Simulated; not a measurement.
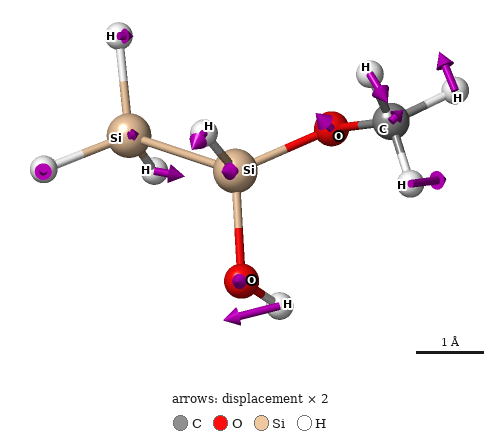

A relaxation of CH8O2Si2 (coarse preliminary run). The starting structure is drawn; purple arrows show the displacements, 2 times their true length. The two geometries are superimposed by the best rigid fit.

The picture is a ball-and-stick view, seen at a tilt.

The start comes from a force field.

Method: RKS PBE-D4/def2-SVP.

Input file:
```yaml
crystal:
  periodic: [false, false, false]
  atoms:
    - {symbol: C, position_ang: [-1.255200, 1.522900, -1.085200]}
    - {symbol: O, position_ang: [-1.047100, 0.427800, -0.288900]}
    - {symbol: Si, position_ang: [0.506200, -0.040200, -0.089700]}
    - {symbol: O, position_ang: [1.085800, -0.832700, -1.455200]}
    - {symbol: Si, position_ang: [0.751400, -1.398700, 1.797500]}
    - {symbol: H, position_ang: [-2.387000, 1.737700, -1.129000]}
    - {symbol: H, position_ang: [-0.820400, 2.471900, -0.669200]}
    - {symbol: H, position_ang: [-0.917500, 1.430600, -2.131500]}
    - {symbol: H, position_ang: [1.383800, 1.187800, 0.113400]}
    - {symbol: H, position_ang: [0.367300, -1.473600, -1.781200]}
    - {symbol: H, position_ang: [-0.069100, -2.632700, 1.673900]}
    - {symbol: H, position_ang: [0.302200, -0.669800, 3.053500]}
    - {symbol: H, position_ang: [2.120000, -1.765800, 2.006500]}
basis:
  gaussian: {orbitals: def2-SVP}
hamiltonian: {xc: pbe, dispersion: d4}
relax: {f_tol: 0.03, max_steps: 200}
```

### What happened in the run?

The largest move after the best rigid fit is that of H8, 0.46 Å. Largest moves by element: H 0.46 Å, O 0.20 Å, Si 0.17 Å, C 0.13 Å. Some distances before and after: Si5–H13 1.432 → 1.507 Å, C1–O2 1.370 → 1.418 Å, O2–Si3 1.634 → 1.681 Å, C1–H6 1.153 → 1.109 Å. Bond angles that change, for instance: O2–Si3–Si5 111.4° → 103.3°, Si5–Si3–H9 107.5° → 115.3°, C1–O2–Si3 116.4° → 123.4°. Among other motions, groups turn about Si3–O4 by about 30°. The energy falls by 7.74 kcal/mol in 10 geometry steps. Largest force component: 2.3 eV/Å at the start, 0.0024 eV/Å at the end. The run took of the order of 70 core-seconds on a shared host.
